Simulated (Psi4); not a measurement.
## Excited-state calculation, with input and output: GaCl

The run: excited-state calculation of GaCl. Method and program: TDDFT (BHLYP)/pcseg-0, RKS (Psi4 1.11).

The geometry comes from this level: GFN2-xTB.

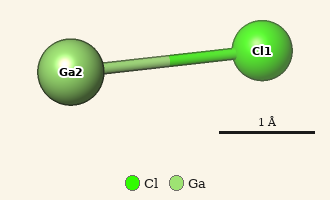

Figure 1. The structure (ball-and-stick view, seen at a tilt; atoms are numbered from 1 in the order of the input). Sticks mark near contacts.

### Input (input.in)
```python
memory 1600 mb

molecule mol {
  0 1
  Cl     0.00000000     0.00000000     0.00000000
  Ga     0.00000000     0.00000000     4.09806007
  units bohr
  symmetry c1
}

set globals {
  basis                pcseg-0
  puream               true
  scf_type             pk
  dft_radial_points    99
  dft_spherical_points 590
  save_jk              true
}

from psi4.driver.procrouting.response.scf_response import tdscf_excitations
e_tot, wfn = energy("bhhlyp", return_wfn=True)
states = tdscf_excitations(wfn, states=4, tda=False)
print_variables()
```

Run on 1 thread of AMD EPYC 7571, 12 GiB of memory available, shared host.

Launch command:
```bash
psi4 input.in input.out -n 1
```

### The program's output
```
Psi4 1.11 release

   => Loading Basis Set <=

    Name: PCSEG-0
    Role: ORBITAL
    Keyword: BASIS

         ---------------------------------------------------------
                                   SCF
                              RKS Reference
                        1 Threads,   1525 MiB Core
         ---------------------------------------------------------

  ==> Geometry <==

    Molecular point group: c1
    Full point group: C_inf_v

    Geometry (in Bohr), charge = 0, multiplicity = 1:

       Center              X                  Y                   Z               Mass
    ------------   -----------------  -----------------  -----------------  -----------------
         CL           0.000000000000     0.000000000000    -2.718732379997    34.968852682000
         GA           0.000000000000     0.000000000000     1.379327690003    68.925573500000

  Running in c1 symmetry.

  Rotational constants: A = ************  B =      0.15451  C =      0.15451 [cm^-1]
  Rotational constants: A = ************  B =   4632.21566  C =   4632.21566 [MHz]
  Nuclear repulsion =  128.597431711146214

  Charge       = 0
  Multiplicity = 1
  Electrons    = 48
  Nalpha       = 24
  Nbeta        = 24

  ==> Algorithm <==

  SCF Algorithm Type is PK.
  DIIS enabled.
  MOM disabled.
  Fractional occupation disabled.
  Guess Type is SAD.
  Energy threshold   = 1.00e-06
  Density threshold  = 1.00e-06
  Integral threshold = 1.00e-12

  ==> Primary Basis <==

  Basis Set: PCSEG-0
    Blend: PCSEG-0
    Number of shells: 17
    Number of basis functions: 35
    Number of Cartesian functions: 36
    Spherical Harmonics?: true
    Max angular momentum: 2

  ==> DFT Potential <==

   => LibXC <=

    Version 7.1.2

   => Composite Functional: BHANDHLYP <=

    BHandHLYP Hyb-GGA Exchange-Correlation Functional

    Defined through Gaussian implementation.

    Deriv               =              1
    GGA                 =           TRUE
    Meta                =          FALSE

    Exchange Hybrid     =           TRUE
    MP2 Hybrid          =          FALSE

   => Exchange Functionals <=

    0.5000         Becke 88

   => Exact (HF) Exchange <=

    0.5000               HF

   => Correlation Functionals <=

    1.0000   Lee, Yang & Parr

   => LibXC Density Thresholds  <==

    XC_HYB_GGA_XC_BHANDHLYP:  1.00E-15

   => Molecular Quadrature <=

    Radial Scheme          =       TREUTLER
    Pruning Scheme         =           NONE
    Nuclear Scheme         =       TREUTLER

    Blocking Scheme        =         OCTREE
    BS radius alpha        =              1
    Pruning alpha          =              1
    Radial Points          =             99
    Spherical Points       =            590
    Total Points           =         106663
    Total Blocks           =            905
    Max Points             =            256
    Max Functions          =             34
    Weights Tolerance      =       1.00E-15

  ==> Integral Setup <==

  Using in-core PK algorithm.
   Calculation information:
      Number of atoms:                   2
      Number of AO shells:              17
      Number of primitives:             38
      Number of atomic orbitals:        36
      Number of basis functions:        35

      Integral cutoff                 1.00e-12
      Number of threads:                 1

  Performing in-core PK
  Using 397530 doubles for integral storage.
  We computed 10350 shell quartets total.
  Whereas there are 11781 unique shell quartets.

  ==> DiskJK: Disk-Based J/K Matrices <==

    J tasked:                  Yes
    K tasked:                  Yes
    wK tasked:                  No
    Memory [MiB]:             1065
    Schwarz Cutoff:          1E-12

  Cached 100.0% of DFT collocation blocks in 0.077 [GiB].

  Minimum eigenvalue in the overlap matrix is 5.8233624600E-02.
  Reciprocal condition number of the overlap matrix is 2.0304048525E-02.
    Using symmetric orthogonalization.

  ==> Pre-Iterations <==

  SCF Guess: Superposition of Atomic Densities via on-the-fly atomic UHF (no occupation information).

   -------------------------
    Irrep   Nso     Nmo
   -------------------------
     A         35      35
   -------------------------
    Total      35      35
   -------------------------

  ==> Iterations <==

                        Total Energy        Delta E     RMS |[F,P]|

   @RKS iter SAD: -2377.84619933136310   -2.37785e+03   0.00000e+00
   @RKS iter   1: -2381.47429336887080   -3.62809e+00   3.37933e-02 DIIS/ADIIS
   @RKS iter   2: -2382.00019723758805   -5.25904e-01   1.31096e-02 DIIS/ADIIS
   @RKS iter   3: -2382.10263483674953   -1.02438e-01   5.31733e-03 DIIS/ADIIS
   @RKS iter   4: -2382.12135212882140   -1.87173e-02   8.82067e-04 DIIS/ADIIS
   @RKS iter   5: -2382.12192785506022   -5.75726e-04   4.94257e-05 DIIS
   @RKS iter   6: -2382.12193281069131   -4.95563e-06   1.15251e-05 DIIS
   @RKS iter   7: -2382.12193302342894   -2.12738e-07   1.08195e-06 DIIS
   @RKS iter   8: -2382.12193302642481   -2.99588e-09   8.28966e-08 DIIS
  Energy and wave function converged.

  ==> Post-Iterations <==

   Electrons on quadrature grid:
      Ntotal   =   48.0000003171 ; deviation = 3.171e-07

    Orbital Energies [Eh]
    ---------------------

    Doubly Occupied:

       1A   -374.743486     2A   -102.704483     3A    -46.276009
       4A    -41.381061     5A    -41.381061     6A    -41.380377
       7A     -9.717961     8A     -7.505872     9A     -7.502242
      10A     -7.502242    11A     -5.772132    12A     -4.086389
      13A     -4.086389    14A     -4.084219    15A     -1.002412
      16A     -0.995463    17A     -0.995463    18A     -0.993439
      19A     -0.993439    20A     -0.881190    21A     -0.466563
      22A     -0.368038    23A     -0.368038    24A     -0.303319

    Virtual:

      25A     -0.031917    26A     -0.031917    27A      0.079103
      28A      0.201537    29A      0.693628    30A      0.771416
      31A      0.784609    32A      0.784609    33A      1.104988
      34A      1.104988    35A      1.266265

    Final Occupation by Irrep:
              A
    DOCC [    24 ]
    NA   [    24 ]
    NB   [    24 ]

  @RKS Final Energy: -2382.12193302642481

   => Energetics <=

    Nuclear Repulsion Energy =            128.5974317111462142
    One-Electron Energy =               -3573.0474002373275653
    Two-Electron Energy =                1115.0984006136554854
    DFT Exchange-Correlation Energy =     -52.7703651138988334
    Empirical Dispersion Energy =           0.0000000000000000
    VV10 Nonlocal Energy =                  0.0000000000000000
    Total Energy =                      -2382.1219330264248129

Computation Completed

Properties will be evaluated at   0.000000,   0.000000,   0.000000 [a0]

Properties computed using the SCF density matrix

 Multipole Moments:

 ------------------------------------------------------------------------------------
     Multipole            Electronic (a.u.)      Nuclear  (a.u.)        Total (a.u.)
 ------------------------------------------------------------------------------------

 L = 1.  Multiply by 2.5417464519 to convert [e a0] to [Debye]
 Dipole X            :          0.0000000            0.0000000            0.0000000
 Dipole Y            :         -0.0000000            0.0000000           -0.0000000
 Dipole Z            :          4.5453165           -3.4592921            1.0860245
 Magnitude           :                                                    1.0860245

 ------------------------------------------------------------------------------------

	total time  =          4 seconds =       0.07 minutes

******************************************************************************************
**********                               WARNING                                **********
**********       The names of excited state variables changed between 1.5       **********
**********     and 1.6. For a quick solution, remove the symmetry specifier     **********
**********   from the variable name. For full details, see 'Notes on Psivars'   **********
**********                        in the documentation.                         **********
******************************************************************************************

         ---------------------------------------------------------
                         TDSCF excitation energies
         ---------------------------------------------------------

  ==> Options <==

     Residual threshold  : 1.0000e-04
     Initial guess       : denominators
     Reference           : RHF
     Solver type         : RPA (Hamiltonian)

  ==> Requested Excitations <==

      4 singlet states with A symmetry

  ==> Seeking the lowest 4 singlet states with A symmetry

                        Generalized Hamiltonian Solver

  ==> Options <==

    Max number of iterations        = 60
    Eigenvector tolerance           = 1.0000e-04
    Max number of expansion vectors = 800

  => Iterations <=
                              Max[D[value]]     Max[|R|]   # vectors
  HamiltonianSolver iter   1:   2.32785e-01  1.06299e-01     16
  HamiltonianSolver iter   2:   2.76660e-03  8.84261e-03     24
  HamiltonianSolver iter   3:   1.17828e-05  9.71151e-04     32
  HamiltonianSolver iter   4:   7.28359e-08  9.63940e-05     38      Converged

******************************************************************************************
**********                               WARNING                                **********
**********  Length-gauge rotatory strengths are **NOT** gauge-origin invariant  **********
******************************************************************************************

                                    Excitation Energy         Total Energy        Oscillator Strength             Rotatory Strength
     #   Sym: GS->ES (Trans)        au              eV              au          au (length)    au (velocity)    au (length)    au (velocity)
    ---- -------------------- --------------- --------------- --------------- --------------- --------------- --------------- ---------------
     1        A->A (1 A)       0.18386         5.00318        -2381.93807      0.1546          0.1644         -0.0000         -0.0000
     2        A->A (1 A)       0.18386         5.00318        -2381.93807      0.1546          0.1644          0.0000          0.0000
     3        A->A (1 A)       0.22939         6.24209        -2381.89254      0.0000          0.0000         -0.0000         -0.0000
     4        A->A (1 A)       0.23235         6.32253        -2381.88958      0.0000          0.0000          0.0000          0.0000

Contributing excitations and de-excitations
Only contributions with abs(coeff) > 1.00e-01 will be printed:

Excited State    1 (1 A):   0.18386 au   247.81 nm f = 0.1546
  Sums of squares: Xssq =  1.011173e+00; Yssq =  1.117270e-02; Xssq - Yssq =  1.000000e+00
     21a  ->  25a    -0.117449 ( 1.379%)
     24a  ->  25a     0.997443 (99.489%)

Excited State    2 (1 A):   0.18386 au   247.81 nm f = 0.1546
  Sums of squares: Xssq =  1.011173e+00; Yssq =  1.117270e-02; Xssq - Yssq =  1.000000e+00
     21a  ->  26a     0.117449 ( 1.379%)
     24a  ->  26a    -0.997443 (99.489%)

Excited State    3 (1 A):   0.22939 au   198.63 nm f = 0.0000
  Sums of squares: Xssq =  1.000457e+00; Yssq =  4.572445e-04; Xssq - Yssq =  1.000000e+00
     22a  ->  25a     0.689923 (47.599%)
     22a  ->  26a     0.154807 ( 2.397%)
     23a  ->  25a     0.154807 ( 2.397%)
     23a  ->  26a    -0.689923 (47.599%)

Excited State    4 (1 A):   0.23235 au   196.10 nm f = 0.0000
  Sums of squares: Xssq =  1.000119e+00; Yssq =  1.185952e-04; Xssq - Yssq =  1.000000e+00
     22a  ->  25a    -0.669824 (44.866%)
     22a  ->  26a     0.226247 ( 5.119%)
     23a  ->  25a    -0.226247 ( 5.119%)
     23a  ->  26a    -0.669824 (44.866%)

******************************************************************************************
**********                               WARNING                                **********
**********       The names of excited state variables changed between 1.5       **********
**********     and 1.6. For a quick solution, remove the symmetry specifier     **********
**********   from the variable name. For full details, see 'Notes on Psivars'   **********
**********                        in the documentation.                         **********
******************************************************************************************

  Variable Map:
  ----------------------------------------------------------------------------
  "CURRENT ENERGY"              =>   -2382.121933026425
  "CURRENT REFERENCE ENERGY"    =>   -2382.121933026425
  "DD SOLVATION ENERGY"         =>       0.000000000000
  "DFT FUNCTIONAL TOTAL ENERGY" =>   -2382.121933026425
  "DFT TOTAL ENERGY"            =>   -2382.121933026425
  "DFT VV10 ENERGY"             =>       0.000000000000
  "DFT XC ENERGY"               =>     -52.770365113899
  "GRID ELECTRONS ALPHA"        =>      24.000000158531
  "GRID ELECTRONS BETA"         =>      24.000000158531
  "GRID ELECTRONS TOTAL"        =>      48.000000317061
  "NUCLEAR REPULSION ENERGY"    =>     128.597431711146
  "ONE-ELECTRON ENERGY"         =>   -3573.047400237328
  "PCM POLARIZATION ENERGY"     =>       0.000000000000
  "PE ENERGY"                   =>       0.000000000000
  "SCF ITERATION ENERGY"        =>   -2382.121933026425
  "SCF ITERATIONS"              =>       8.000000000000
  "SCF TOTAL ENERGY"            =>   -2382.121933026425
  "TWO-ELECTRON ENERGY"         =>    1115.098400613655
  "XC GRID RADIAL POINTS"       =>      99.000000000000
  "XC GRID SPHERICAL POINTS"    =>     590.000000000000
  "XC GRID TOTAL POINTS"        =>  106663.000000000000

  Array Variable Map:
  ----------------------------------------------------------------------------
  "CURRENT DIPOLE"              =>       0.000000000000 ... 1.086024477807 1 by 3
  "SCF DIPOLE"                  =>       0.000000000000 ... 1.086024477807 1 by 3
  "SCF TOTAL ENERGIES"          =>   -2377.846199331363 ... -2382.121933026425 1 by 9

    Psi4 run time: 0:00:10.28
```

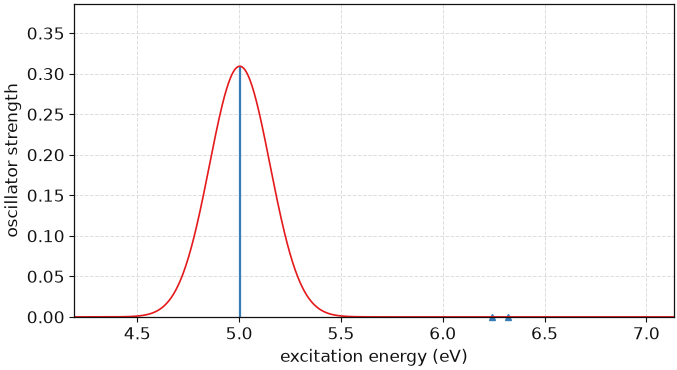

Figure 2. Computed excitations as sticks (degenerate states added up, dark ones marked on the axis), with a Gaussian envelope of 0.35 eV full width at half maximum, scaled to the tallest. Of the 4 states the lowest lies at 5.00 eV (f = 0.155); the strongest line is at 5.00 eV, or 248 nm (f = 0.309, summed over 2 states that lie within 0.004 eV).

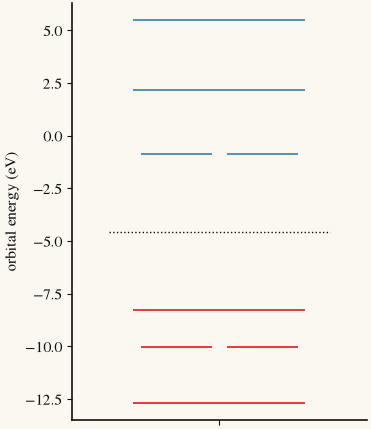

Figure 3. Orbital energies near the frontier; the dotted line parts filled from empty levels, and levels within 0.02 eV of each other stand side by side. Highest filled −8.25 eV, lowest empty −0.87 eV, 7.38 eV apart.

### Key numbers

- outcome: converged
- total energy: −2382.121933 hartree
- basis functions: 35
- HOMO: −8.25 eV
- LUMO: −0.87 eV
- dipole moment: 2.76 D
- lowest excitation: 5.00 eV
- wall time: 13 s
- peak memory: 0.29 GiB
